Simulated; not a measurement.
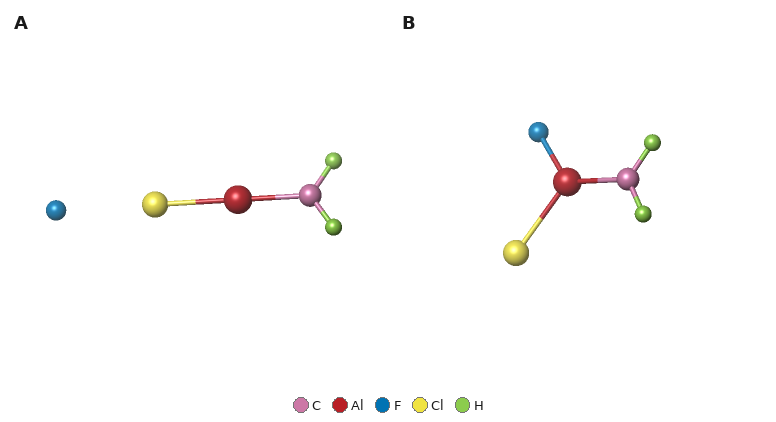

2 stationary structures of one formula. Charge −1, singlet. Geometries: PBE0-D4/def2-TZVPD. Electronic energies: RHF-CCSD(T) (frozen core)/def2-TZVPPD, without zero-point energy. No frequency run is at hand to confirm each as a minimum.

### Which is lowest in energy, and by how much?

B is lowest (Cs); A lies 105.2 kcal/mol above it.

Run times: of two timed runs behind this (CCSD(T)/def2-TZVPPD; inputs of 6 atoms), the shorter needed 90 s of wall time and the longer 1.7 min, on 2 threads of Arm Neoverse V2. The hosts were shared, and the program was a development build.
